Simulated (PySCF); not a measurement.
**NMR shielding calculation of C5H6O2**

C5H6O2, SMILES COc1ccco1, computed with GIAO PBE0/pcSseg-1 NMR shielding, non-relativistic, gas phase (PySCF 2.14.0).

The geometry comes from this level: GFN2-xTB, MD frame at 1144.5 fs, 300 K. Figures and captions count atoms from 1; the log counts them from 0 in places.

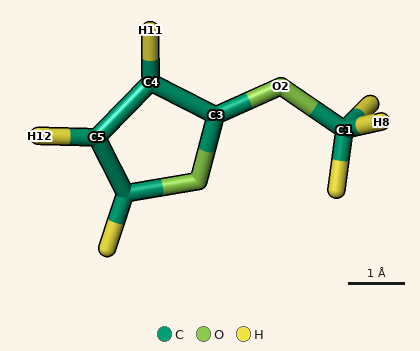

**Figure 1.** The input geometry (stick view, seen at a tilt; atoms are numbered from 1 in the order of the input).

### Input
```
{"job": {"kind": "nmr", "xc": "PBE0", "basis": "pcSseg-1", "pop": false}, "charge": 0, "multiplicity": 1}
C     -3.365211     0.978720    -1.518710
O     -2.209556     0.137502    -1.500350
C     -1.046992     0.548259    -1.049882
C      0.126317    -0.163169    -0.854251
C      1.088302     0.789955    -0.489467
C      0.584493     1.999612    -0.763473
O     -0.732613     1.847540    -1.047630
H     -4.069929     0.517907    -0.844314
H     -3.234335     2.034990    -1.215653
H     -3.777280     0.914180    -2.586903
H      0.128342    -1.254573    -0.702583
H      2.126302     0.635516    -0.140932
H      0.905631     3.017597    -0.603774
```

The first line tells a small driver script what to run in PySCF; the rest is the geometry in Å.

Hardware: 1 CPU thread, shared host.

Launch command:
```bash
OMP_NUM_THREADS=1 python <driver script> task.json out
```

### What the program printed
```
coarse grid: 11328 points
cycle   1  E = -343.9615437043  dE =  1.412e+00  |g| = 6.309e-01  |ddm| = 3.309e+00
cycle   2  E = -343.9187425674  dE =  4.280e-02  |g| = 8.032e-01  |ddm| = 9.483e-01
cycle   3  E = -344.0382552657  dE = -1.195e-01  |g| = 6.442e-02  |ddm| = 5.306e-01
cycle   4  E = -344.0389817631  dE = -7.265e-04  |g| = 3.239e-02  |ddm| = 8.788e-02
cycle   5  E = -344.0392089046  dE = -2.271e-04  |g| = 1.090e-02  |ddm| = 3.781e-02
cycle   6  E = -344.0392317887  dE = -2.288e-05  |g| = 3.820e-03  |ddm| = 1.114e-02
cycle   7  E = -344.0392350212  dE = -3.233e-06  |g| = 5.172e-04  |ddm| = 3.572e-03
final grid: 110688 points
cycle   8  E = -344.1014980413  dE = -1.457e-05  |g| = 1.296e-02  |ddm| = 2.498e-02
cycle   9  E = -344.1014553991  dE =  4.264e-05  |g| = 1.998e-02  |ddm| = 1.988e-02
cycle  10  E = -344.1015274708  dE = -7.207e-05  |g| = 2.007e-03  |ddm| = 1.347e-02
cycle  11  E = -344.1015284861  dE = -1.015e-06  |g| = 2.818e-04  |ddm| = 2.030e-03
cycle  12  E = -344.1015284999  dE = -1.381e-08  |g| = 1.176e-04  |ddm| = 2.877e-04
cycle  13  E = -344.1015285028  dE = -2.860e-09  |g| = 3.110e-05  |ddm| = 1.031e-04
cycle  14  E = -344.1015285029  dE = -1.423e-10  |g| = 1.560e-05  |ddm| = 3.191e-05
```

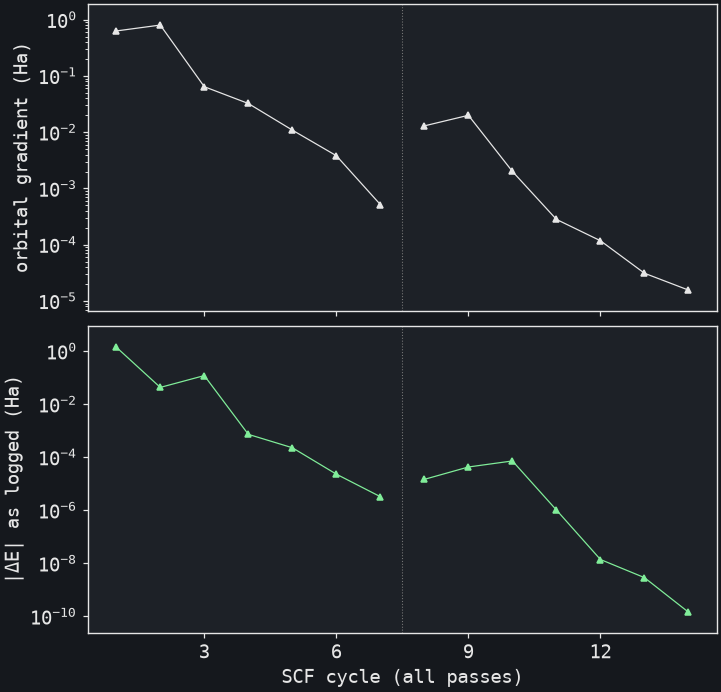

**Figure 2.** Convergence of the self-consistent field: orbital gradient and size of the energy change against the SCF cycle. The dotted line marks the change from a coarse to the final integration grid. The first 7 cycles use a coarse grid, the final grid takes over at cycle 8, and the field converges after 14 cycles in all.

```
converged SCF energy = -344.1015285029

GIAO shielding tensors (ppm)
atom      isotropic    diamagn.    paramagn.     s11        s22        s33       span
  0 C      126.330     240.018    -113.688     95.295    102.578    181.116     85.821
  1 O      252.049     397.538    -145.489    162.734    275.405    318.007    155.273
  2 C       19.944     259.701    -239.756    -50.255     36.318     73.769    124.024
  3 C       97.381     252.190    -154.809     42.269     91.526    158.348    116.079
  4 C       68.111     252.979    -184.868    -19.898     65.686    158.546    178.444
  5 C       55.905     256.340    -200.435    -13.200     70.299    110.616    123.816
  6 O       49.776     400.463    -350.686    -98.412      7.080    240.661    339.073
  7 H       27.705      27.707      -0.002     23.239     25.979     33.897     10.658
  8 H       26.635      26.884      -0.249     22.511     26.058     31.335      8.824
  9 H       26.407      24.026       2.381     22.539     24.157     32.525      9.986
 10 H       25.941      31.512      -5.571     22.562     26.135     29.127      6.565
 11 H       24.795      30.285      -5.490     22.845     24.722     26.817      3.971
 12 H       24.803      30.792      -5.989     21.471     25.511     27.426      5.954
```

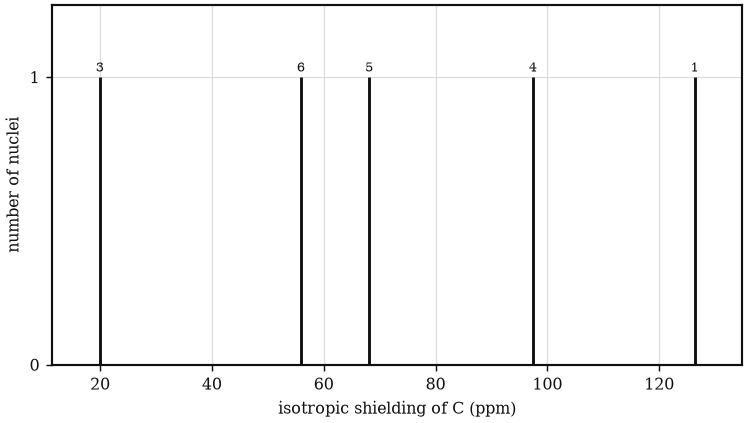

**Figure 3.** Isotropic shieldings of the carbon nuclei in this fixed geometry, labelled by atom number; shielding grows to the right, so chemical shift grows to the left. The least shielded is C3 (19.9 ppm), the most shielded C1 (126.3 ppm).

### Results in brief

| quantity | value |
| --- | --- |
| outcome | converged |
| total energy | −344.101529 hartree |
| HOMO | −5.71 eV |
| LUMO | 0.81 eV |
| dipole moment | 1.70 D |
| isotropic shielding, C | 19.9 to 126.3 ppm |
| isotropic shielding, O | 49.8 to 252.0 ppm |
| isotropic shielding, H | 24.8 to 27.7 ppm |
| wall time | 22 s |
| peak memory | 0.73 GiB |

Hardware used: one thread of Arm Neoverse N1. The machine was shared with other jobs.
